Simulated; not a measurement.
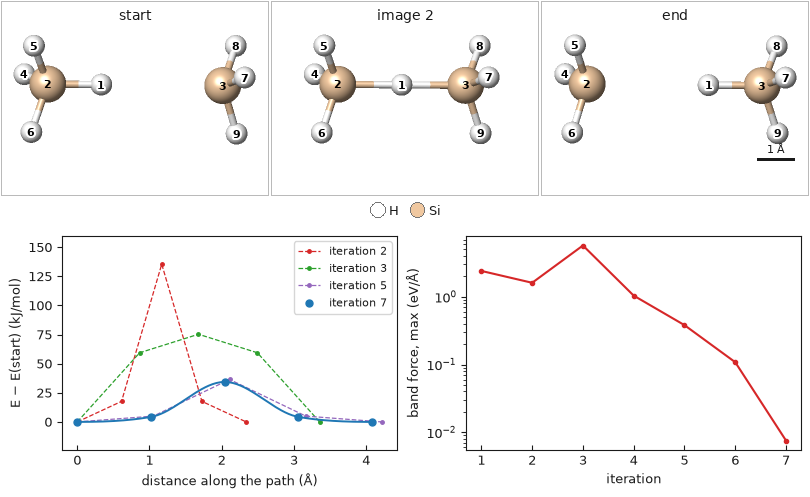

A search for the minimum-energy path of Si2H7 (multiplicity 2), made up of SiH$_{4}$ and SiH$_{3}$ by the nudged elastic band. Images are numbered from 0 (start) to 4 (end). The plot follows the band through its iterations. The picture is a ball-and-stick view, seen face on.

Method: UKS wB97X-V/def2-SVP.

The input:
```yaml
crystal:
  periodic: [false, false, false]
  atoms:
    - {symbol: H, position_ang: [0.074793, 0.307092, 0.758982]}
    - {symbol: Si, position_ang: [0.211590, 0.860380, 2.131522]}
    - {symbol: Si, position_ang: [-0.233748, -0.949151, -2.351948]}
    - {symbol: H, position_ang: [-0.375501, 2.223605, 2.177332]}
    - {symbol: H, position_ang: [1.649142, 0.928841, 2.497468]}
    - {symbol: H, position_ang: [-0.501958, -0.017587, 3.093385]}
    - {symbol: H, position_ang: [0.761277, -2.043487, -2.496458]}
    - {symbol: H, position_ang: [0.035446, 0.152034, -3.312915]}
    - {symbol: H, position_ang: [-1.621040, -1.461828, -2.497268]}
basis:
  gaussian: {orbitals: def2-SVP}
magnetization: {spin_polarized: true, initial_magnetization: 1}
hamiltonian: {xc: {name: wB97X-V}}
neb:
  images: 3
  climbing: false
  max_iterations: 40
  initial_path: idpp
  f_tol: 0.02
  final_atoms:
    - {symbol: H, position_ang: [-0.075949, -0.305917, -0.759385]}
    - {symbol: Si, position_ang: [0.233163, 0.949510, 2.351957]}
    - {symbol: Si, position_ang: [-0.211613, -0.860327, -2.131584]}
    - {symbol: H, position_ang: [-0.364820, 2.310005, 2.352945]}
    - {symbol: H, position_ang: [1.682807, 0.999616, 2.675303]}
    - {symbol: H, position_ang: [-0.492976, 0.042847, 3.278895]}
    - {symbol: H, position_ang: [0.767370, -1.960771, -2.320712]}
    - {symbol: H, position_ang: [0.049834, 0.210224, -3.126934]}
    - {symbol: H, position_ang: [-1.587814, -1.385287, -2.320387]}
```

Launched with:
```bash
dft run in.yaml --threads 2 --pin off --events-out ev --progress --plain --max-ram 4352MiB
```

### Did the band converge, and can the barrier be trusted?

The run is converged, with reservations. The band converged in 7 iterations. The largest component of the band force went from 2.4 to 0.0075 eV/Å. No image climbed, so unless symmetry puts the highest image on the saddle point, the true maximum along this path can be higher. The first iteration put the highest image at 200.9 kJ/mol. The two ends have the same energy, and the highest point, image 2, lies 34.3 kJ/mol above the start.

Limits of the set-up: the start holds two separate molecules, 3.4 Å apart at their closest, whose relative position is a soft coordinate.

Cost: 2.6 min on 2 threads of Arm Neoverse V2, with other jobs on the host.
